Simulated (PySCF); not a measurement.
**Excited-state calculation of C20H42Ge18**

System: C20H42Ge18.
Method: TDDFT PBE/def2-SVP, vertical, gas phase, core orbitals frozen in the response (PySCF 2.14.0).

The geometry comes from this level: GFN2-xTB.

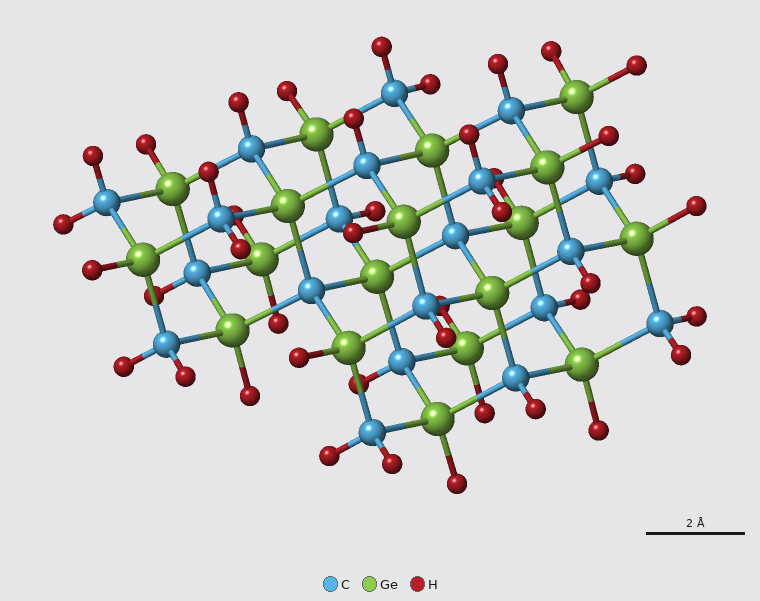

*The input geometry (ball-and-stick view, seen at a tilt). Sticks mark near contacts.*

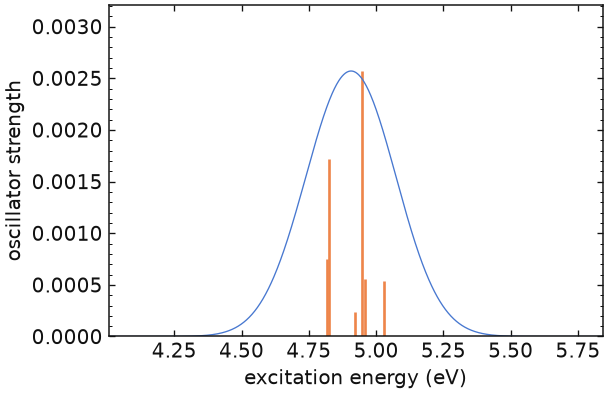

*Computed excitations as sticks (degenerate states added up, dark ones marked on the axis), with a Gaussian envelope of 0.35 eV full width at half maximum, scaled to the tallest.*

Of the 6 states the lowest lies at 4.82 eV (f = 0.001); the strongest line is at 4.95 eV, or 251 nm (f = 0.003).

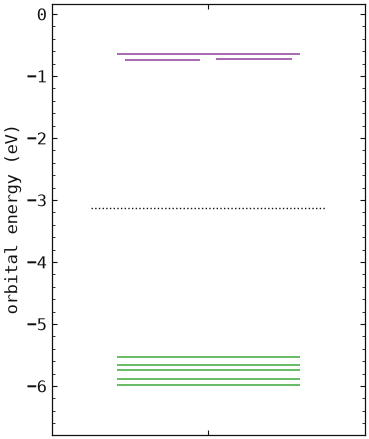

*Orbital energies near the frontier; the dotted line parts filled from empty levels, and levels within 0.02 eV of each other stand side by side.*

Highest filled −5.53 eV, lowest empty −0.74 eV, 4.79 eV apart.

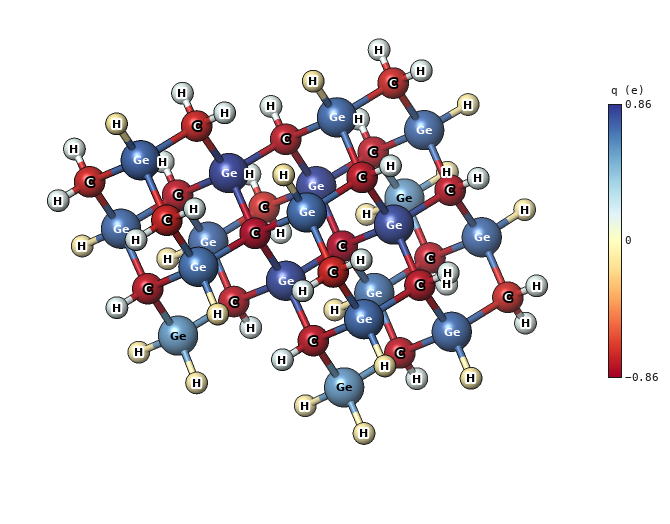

*IAO charges, as the colour of each atom (ball-and-stick view, seen at a tilt).*

By element: C −0.82 to −0.71, Ge +0.57 to +0.82 and H −0.10 to +0.16 e.

The input and output of the run follow.

Input:
```
{"job": {"kind": "uv", "basis": "def2-SVP", "grid": 1, "kgrid": 0, "vcut": null, "nstates": 6, "ntriplets": 2, "tda": false, "delta": ["ip_vertical"], "pop": true, "xc": "PBE"}, "charge": 0, "multiplicity": 1}
C     -3.150250     2.134313    -1.038950
C     -0.870679    -0.145119    -1.013630
C     -3.144988    -0.121011    -3.296414
C     -0.889150     2.137934    -3.298984
Ge    -2.012295     1.004139    -4.453209
Ge    -1.998140    -1.272369    -2.174584
Ge    -4.285029     1.012337    -2.175146
C     -0.869295    -0.137505    -5.593381
C     -0.847711    -2.415936    -3.298867
C     -0.852752    -0.152173     3.544859
C     -3.148152    -0.146133     1.287536
C     -0.854482     2.137021     1.250633
Ge    -2.019932     0.992812     0.125573
Ge    -2.004757    -1.283245     2.418865
C     -0.863145    -2.423964     1.292525
C     -0.874353     4.424440    -1.024840
Ge    -2.015035     3.284811    -2.163071
C      1.405661     2.135256    -0.998458
C      3.698646    -0.140515    -1.029780
C      1.409422    -0.159154    -3.300546
Ge     2.558869    -1.285454    -2.166737
Ge     0.274848    -1.281326    -4.456638
Ge     0.269439     0.997842    -2.159237
C      1.412138    -2.423823    -1.041611
Ge     0.282374    -3.557011    -2.173585
C      1.425141    -0.140794     5.846867
Ge     2.565805     1.002189     4.713224
Ge     0.283624    -1.274415     4.698672
C      1.425259     2.137097     3.579504
C      3.700239    -0.139844     3.574417
C      1.424902    -0.141054     1.266039
Ge     2.555439     0.987039     0.114383
Ge     2.555580    -1.265351     2.426775
Ge     0.275598    -1.295458     0.128366
Ge     0.289587     1.007711     2.409121
C      1.403821    -2.413797     3.544186
Ge     0.268075    -3.555719     2.424004
Ge     0.264244     3.286673     0.114469
H     -3.775539     2.759382    -0.401913
H     -3.771128    -0.758735    -3.920850
H     -0.250411     2.765647    -3.922118
H     -2.904771     1.904333    -5.311067
H     -2.892674    -2.165560    -1.299936
H     -5.211326     0.153630    -1.334416
H     -5.164789     1.882805    -3.047694
H     -1.492942    -0.759811    -6.232969
H     -0.250053     0.483813    -6.237823
H     -1.486157    -3.041984    -3.922733
H     -1.477328     0.486374     4.170851
H     -3.802089    -0.765144     0.677396
H     -3.772409     0.490314     1.911425
H     -1.486209     2.758655     1.885312
H     -2.860114    -2.179270     3.317556
H     -1.493087    -3.056846     0.669092
H     -1.496486     5.063660    -0.401853
H     -0.252938     5.066650    -1.645297
H     -2.907705     4.143546    -3.063504
H      2.037696     2.758420    -1.631550
H      4.327223     0.492762    -1.652453
H      4.347189    -0.759907    -0.414039
H      2.035409     0.480966    -3.923945
H      3.415007    -2.178279    -3.067077
H      1.174897    -2.171109    -5.316092
H      2.042100    -3.055353    -0.416271
H     -0.580353    -4.473923    -1.327383
H      1.155611    -4.435364    -3.043235
H      2.043478    -0.769967     6.485744
H      0.801926     0.475728     6.492819
H      3.448720     1.883637     5.599495
H     -0.620996    -2.170742     5.553325
H      0.783168     2.759214     4.201067
H      2.040767     2.795877     2.970264
H      4.325830    -0.780085     4.194938
H      4.354422     0.476237     2.960372
H      3.427997     1.903067     0.982104
H      3.438461    -2.176446     1.557722
H      2.040052    -3.040945     4.169628
H     -0.606435    -4.433360     3.294719
H      1.127021    -4.478396     1.578791
H      1.162197     4.166971     0.989334
```

The first line tells a small driver script what to run in PySCF; the rest is the geometry in Å.

Run as:
```bash
OMP_NUM_THREADS=8 python <driver script> task.json out
```

What the program printed:
```
start: PBE on a coarse grid of 300687 points
cycle   1  E = -38160.5751986292  dE = -5.195e+00  |g| = 2.784e+00  |ddm| = 1.111e+01
cycle   2  E = -38158.1828181227  dE =  2.392e+00  |g| = 4.293e+00  |ddm| = 6.957e+00
cycle   3  E = -38161.6393934314  dE = -3.457e+00  |g| = 7.653e-01  |ddm| = 5.326e+00
cycle   4  E = -38161.7987793775  dE = -1.594e-01  |g| = 2.065e-01  |ddm| = 1.416e+00
cycle   5  E = -38161.8062179197  dE = -7.439e-03  |g| = 1.227e-01  |ddm| = 4.642e-01
cycle   6  E = -38161.8101394001  dE = -3.921e-03  |g| = 2.784e-02  |ddm| = 1.971e-01
cycle   7  E = -38161.8103235750  dE = -1.842e-04  |g| = 9.328e-03  |ddm| = 4.787e-02
final grid: 300687 points
cycle   8  E = -38161.8102312018  dE =  9.237e-05  |g| = 2.063e-02  |ddm| = 4.177e-02
cycle   9  E = -38161.8096380526  dE =  5.931e-04  |g| = 4.980e-02  |ddm| = 1.008e-01
cycle  10  E = -38161.8103451400  dE = -7.071e-04  |g| = 4.562e-03  |ddm| = 7.502e-02
cycle  11  E = -38161.8103394163  dE =  5.724e-06  |g| = 9.683e-04  |ddm| = 7.356e-03
cycle  12  E = -38161.8103450135  dE = -5.597e-06  |g| = 1.667e-04  |ddm| = 1.489e-03
cycle  13  E = -38161.8103441789  dE =  8.346e-07  |g| = 6.816e-05  |ddm| = 3.451e-04
converged SCF energy = -38161.8103441789
Vertical ionisation energy (delta-SCF) = 6.9580 eV   <S^2> = 0.751

Static polarisability (au): isotropic 636.390, principal 563.188 608.279 737.704

Singlet excitations
state   eV       nm        f      main configurations
  1   4.8178    257.3   0.00075   H->L 0.88, H->L+1 0.11
  2   4.8251    257.0   0.00172   H->L+1 0.88, H->L 0.11
  3   4.9212    251.9   0.00024   H->L+2 0.99
  4   4.9473    250.6   0.00257   H-1->L 0.99
  5   4.9575    250.1   0.00056   H-1->L+1 0.99
  6   5.0296    246.5   0.00054   H-2->L 0.71, H-1->L+2 0.15, H-2->L+1 0.13

Triplet excitations (Tamm-Dancoff, eV): 4.7576 4.7707
```

Key numbers:

| quantity | value |
| --- | --- |
| outcome | converged |
| total energy | −38161.810344 hartree |
| HOMO | −5.53 eV |
| LUMO | −0.74 eV |
| dipole moment | 1.76 D |
| mean polarisability | 636.39 a.u. |
| vertical ionisation energy | 6.96 eV |
| lowest singlet excitation | 4.82 eV |
| hardware | 8 CPU threads, shared host |
| wall time | 2.1 min (CPU time 10 min) |
| peak memory | 7 GiB |

Notes:

Spin–orbit coupling is left out, which matters for the heavy atoms.

Hardware: 8 threads of Intel Xeon 6975P-C. The machine was shared with other jobs.
